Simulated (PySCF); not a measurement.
## Frequency calculation of Ni2Cl (charge +1)

Ni2Cl, charge +1, multiplicity 3, computed with UKS-based PBE, Cl def2-SVP, Ni def2-SVP; non-relativistic Hamiltonian; density fitting (PySCF 2.14.0).

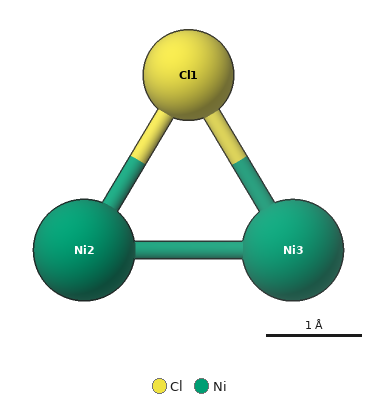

The structure (ball-and-stick view, seen on its broad side; atoms are numbered from 1 in the order of the input). Sticks mark near contacts. Bond lengths as drawn: Cl–Ni 2.15 Å and Ni–Ni 2.20 Å.

**Input**
```python
from pyscf import gto, scf, dft
mol = gto.M(atom='''
Cl     0.000000     0.000000    -1.415906
Ni     1.102481     0.000000     0.427122
Ni    -1.102481     0.000000     0.427122''',
    basis={'Cl': 'def2-SVP', 'Ni': 'def2-SVP'},
    charge=1, spin=2)
mf = dft.UKS(mol, xc='PBE')
mf.grids.atom_grid = (75, 302)
aux = {'Cl': 'def2-universal-JKFIT', 'Ni': 'def2-universal-JKFIT'}
mf = mf.density_fit(auxbasis=aux)
mf.conv_tol = 1e-09
mf.diis_space = 10
mf.max_cycle = 60
mf.verbose = 4
mf.kernel()
```

The script is an equivalent of the set-up of the self-consistent field. The run itself was carried out by a driver, which started from the orbitals of the step before it where there was one and computed the further properties.

Hardware: 2 threads of Arm Neoverse N1, 98 GiB of memory available, shared host.

Command:
```bash
OMP_NUM_THREADS=2 python axn.py task.json out
```

**Output**
```
init E= -3475.3797039244
  alpha nocc = 37  HOMO = -0.397374395083726  LUMO = -0.322458886804298
  beta  nocc = 35  HOMO = -0.376868486423274  LUMO = -0.356379338256465
  HOMO = -0.376868486423  LUMO = -0.356379338256  gap/eV = 0.55754
cycle= 1 E= -3475.37970392437  delta_E= 2.27e-11  |g|= 4.22e-06  |ddm|= 4.69e-06
  alpha nocc = 37  HOMO = -0.397376424367112  LUMO = -0.322459774030127
  beta  nocc = 35  HOMO = -0.376870487552029  LUMO = -0.356381363329614
  HOMO = -0.376870487552  LUMO = -0.35638136333  gap/eV = 0.55754
Extra cycle  E= -3475.37970392429  delta_E= 7.87e-11  |g|= 1.65e-05  |ddm|= 1.63e-05
converged SCF energy = -3475.37970392429  <S^2> = 2.0526912  2S+1 = 3.0349242
```

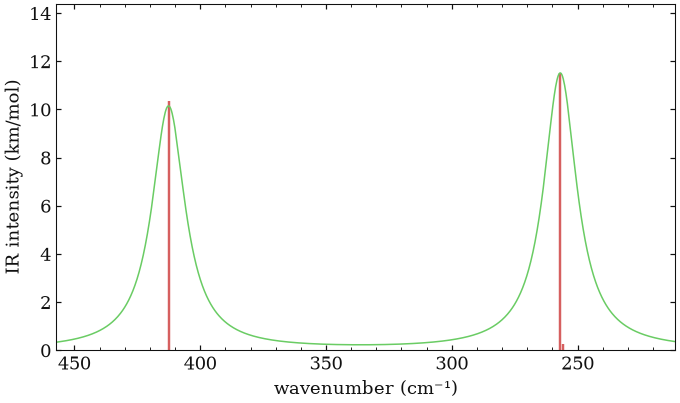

Harmonic infrared spectrum, unscaled: sticks (degenerate modes added up, dark ones marked on the axis) with a Lorentzian envelope of 16 cm⁻¹ full width, scaled to the tallest stick. 3 modes from 256 to 413 cm⁻¹, none imaginary. The strongest line is at 257 cm⁻¹ (11.5 km/mol). All modes, in cm⁻¹ (km/mol): 256 (0.2), 257 (11.5), 413 (10.3).

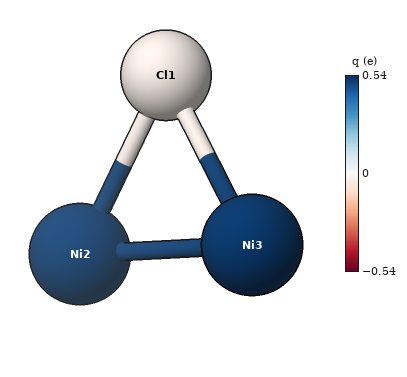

Mulliken charges, as the colour of each atom (ball-and-stick view, seen at a tilt; atoms are numbered from 1 in the order of the input). By element: Cl −0.03 and Ni +0.52 e.

**Summary**

| quantity | value |
| --- | --- |
| outcome | converged |
| total energy | −3475.379704 hartree |
| ⟨S²⟩ | 2.053 |
| zero-point energy | 0.002108 hartree |
| wavenumbers, lowest and highest | 256 and 413 cm⁻¹ |
| wall time | 77 s (CPU time 2.3 min) |
| peak memory | 0.7 GiB |
